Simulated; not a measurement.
Single-point calculation of CH₄InO₂

The run: single-point calculation of CH₄InO₂, multiplicity 2. Method and program: B3LYP/def2-SVP, UKS, core potentials def2-SVP.

The geometry was optimised with B3LYP/def2-SVP.

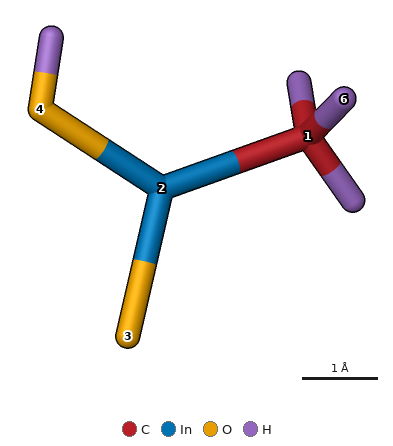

**Figure 1.** The structure (stick view, seen at a tilt; atoms are numbered from 1 in the order of the input). Sticks mark near contacts.

### The input
```yaml
crystal:
  periodic: [false, false, false]
  atoms:
    - {symbol: C, position_ang: [-0.088030, 0.929493, -1.380176]}
    - {symbol: In, position_ang: [0.111738, -0.342836, 0.363498]}
    - {symbol: O, position_ang: [1.488852, -1.839611, 0.473464]}
    - {symbol: O, position_ang: [-0.920357, -0.312097, 2.088776]}
    - {symbol: H, position_ang: [-1.136357, 0.931924, -1.709131]}
    - {symbol: H, position_ang: [0.217324, 1.950306, -1.110969]}
    - {symbol: H, position_ang: [0.557166, 0.545777, -2.181187]}
    - {symbol: H, position_ang: [-1.595735, 0.380344, 2.102625]}
basis:
  gaussian:
    orbitals: def2-SVP
total_charge: 0
magnetization:
  spin_polarized: true
  initial_magnetization: 1
hamiltonian:
  xc: {name: B3LYP}
```

Run on 1 thread of Arm Neoverse V2, 112 GiB of memory available, shared host.

Launch command:
```bash
dft run molecule.yaml --threads 1 --pin off --max-ram 3480MiB --events-out events.jsonl --progress --plain --runs-dir runs
```

### The program's output
```
Functional definition: B3LYP
  name "B3LYP"
  parameter a0 = 0.2
  parameter ax = 0.72
  parameter ac = 0.81
  exchange = (1 - a0 - ax)*slater_x + ax*b88_x + a0*exact_x
  correlation = (1 - ac)*vwn_rpa_c + ac*lyp_c
949 factors; integrals over basis functions are off by at most 1.3e-3 eV
mean field evaluation 1: about -10352.9559 eV, gradient 5.5e1 eV
mean field evaluation 2: about -10307.5707 eV, gradient 1.1e2 eV
mean field evaluation 4: about -10365.5766 eV, gradient 7.4e0 eV
mean field evaluation 8: about -10365.9322 eV, gradient 4.0e-1 eV
mean field evaluation 16: about -10365.9357 eV, gradient 3.1e-3 eV
mean field evaluation 32: about -10365.9357 eV, gradient 4.0e-5 eV
mean field -10365.93574084 eV, -380.9411121922 hartree, gradient 7.0e-6 eV, S^2 0.755234; 4 other end points of the search recorded, 0 dependent functions left out
reference -10365.93600284 eV, -380.9411218205 hartree; 24, 23 occupied and 64, 65 virtual orbitals, 949 factors
Total energy: -10365.93600284 eV, -380.9411218205 hartree
```

### Key numbers

```json
{"quantity": "outcome", "value": "converged"}
{"quantity": "total energy", "value": "−380.941122 hartree"}
{"quantity": "basis functions", "value": "88"}
{"quantity": "⟨S²⟩", "value": "0.755"}
{"quantity": "SCF solution under orbital rotations", "value": "stable"}
{"quantity": "wall time", "value": "12 s"}
{"quantity": "peak memory", "value": "0.24 GiB"}
```
